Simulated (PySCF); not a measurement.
**PF3 (SMILES FP(F)F) at r2SCAN/STO-6G**

What is the vertical singlet–triplet gap of PF3 at r2SCAN/STO-6G? 

The results are computed with PySCF 2.14.0.

32 further runs of the same task are left out: 15 that didn't finish, 17 set aside as unsound or not needed.

**1. The molecule**

PF3: 4 atoms, total charge 0, spin state singlet. SMILES: `FP(F)F`. The shape is that of a GFN2-xTB optimisation.

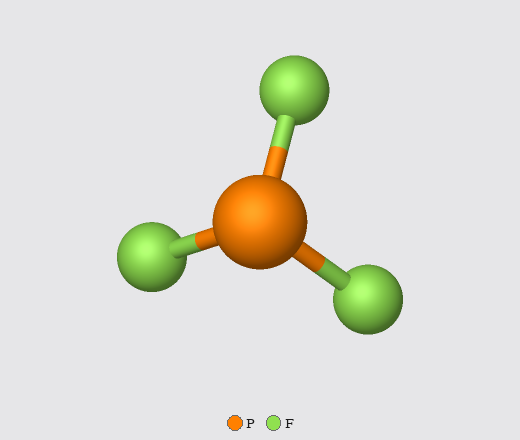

The structure, seen from a chosen angle (phosphorus orange, fluorine green).

**2. The energy at r2SCAN/STO-6G**

Contents of calc.py:

```python
from pyscf import gto, dft

mol = gto.Mole()
mol.atom = '''
P     -0.008749     0.009619     1.213752
F      2.550393    -0.055860    -0.383898
F     -1.225468     2.230349    -0.431217
F     -1.316194    -2.184108    -0.398638
'''
mol.verbose = 3
mol.basis = 'sto-6g'
mol.unit = 'bohr'
mol.spin = 0
mol.max_memory = 1860
mol.build()

mf = dft.RKS(mol)
mf.xc = 'r2scan'
mf.conv_tol = 1e-10
mf.grids.level = 5
mf.kernel()
if not mf.converged:
    mf = mf.newton().run(mf.mo_coeff, mf.mo_occ)

e_final = mf.e_tot
print('E = %.10f Eh' % e_final)
```

On the command line:

```
OMP_NUM_THREADS=1 python calc.py
```

Output:

```text
converged SCF energy = -638.023489384439
E = -638.0234893844 Eh
```

It took 4.5 s on 1 thread of Arm Neoverse V2, shared host; peak memory 0.22 GiB.

**3. The triplet**

Contents of run.py:

```python
from pyscf import gto, dft

system = gto.M(
    atom='''
P   -0.004630   0.005090   0.642290
F    1.349610  -0.029560  -0.203150
F   -0.648490   1.180250  -0.228190
F   -0.696500  -1.155780  -0.210950
''',
    basis='sto-6g',
    verbose=3,
    max_memory=1860,
    spin=2,
    charge=0,
)

mf = dft.UKS(system, xc='r2scan')
mf.grids.level = 5
mf.conv_tol = 1e-10
mf.kernel()
if not mf.converged:
    mf = mf.newton().run(mf.mo_coeff, mf.mo_occ)

e_final = mf.e_tot
print('Final energy', e_final)
```

On the command line:

```
OMP_NUM_THREADS=1 python run.py
```

Output:

```text
WARN: HOMO 0.0424242043832093 >= LUMO -0.324345579433849

WARN: HOMO 0.15707823111313 >= LUMO 0.00880709000184249

WARN: HOMO 0.151026358746782 >= LUMO -0.050203551233117

WARN: HOMO 0.169645539039126 >= LUMO -0.0627901117161669

WARN: HOMO 0.165009574287706 >= LUMO -0.0732525178164993

WARN: HOMO 0.164446658592805 >= LUMO -0.0752085047959418

WARN: HOMO 0.165345546736289 >= LUMO -0.0754298715119679

WARN: HOMO 0.165324050039815 >= LUMO -0.0754262725836027

WARN: HOMO 0.165337699796538 >= LUMO -0.0753843720504204

WARN: HOMO 0.165337959040921 >= LUMO -0.0753782351470494

WARN: HOMO 0.165337977260509 >= LUMO -0.0753787783119803

WARN: HOMO 0.165337921419498 >= LUMO -0.0753788392978748

WARN: HOMO 0.165297174751992 >= LUMO -0.0753744120179428

WARN: HOMO 0.165302813983339 >= LUMO -0.0753754129934446

WARN: HOMO 0.165276111051237 >= LUMO -0.0753698636053118

WARN: HOMO 0.165205856810249 >= LUMO -0.0753544619322555

WARN: HOMO 0.165355018987689 >= LUMO -0.0753879444190179

WARN: HOMO 0.165304161666672 >= LUMO -0.0753775620111657

WARN: HOMO 0.165337742411254 >= LUMO -0.0753856106102063

WARN: HOMO 0.165347605314364 >= LUMO -0.0753881692941816

WARN: HOMO 0.165351007879412 >= LUMO -0.0753889926014749

WARN: HOMO 0.165350706371819 >= LUMO -0.0753889272499307

WARN: HOMO 0.165350708444795 >= LUMO -0.0753889316671638

converged SCF energy = -637.754096471875  <S^2> = 2.0019987  2S+1 = 3.0013322
Final energy -637.7540964718746
```

Wall time 16 s (1 thread of Arm Neoverse V2, shared host); peak memory 0.23 GiB.

**4. Outcome**

At r2SCAN/STO-6G:

| quantity | value |
| --- | --- |
| singlet: total energy | -638.02349 Eh |
| singlet: dipole moment | 1.06 D |
| singlet: HOMO energy | -3.04 eV |
| singlet: LUMO energy | 5.10 eV |
| singlet: HOMO–LUMO gap | 8.14 eV |
| triplet: total energy | -637.75410 Eh |
| triplet: dipole moment | 0.95 D |
| triplet: ⟨S²⟩ | 2.002 |
| vertical energy of the triplet above the singlet | 7.331 eV |

At this shape the triplet lies 7.33 eV (169 kcal/mol) above the singlet. In a minimal basis such a difference can be off by several eV, whatever the method.
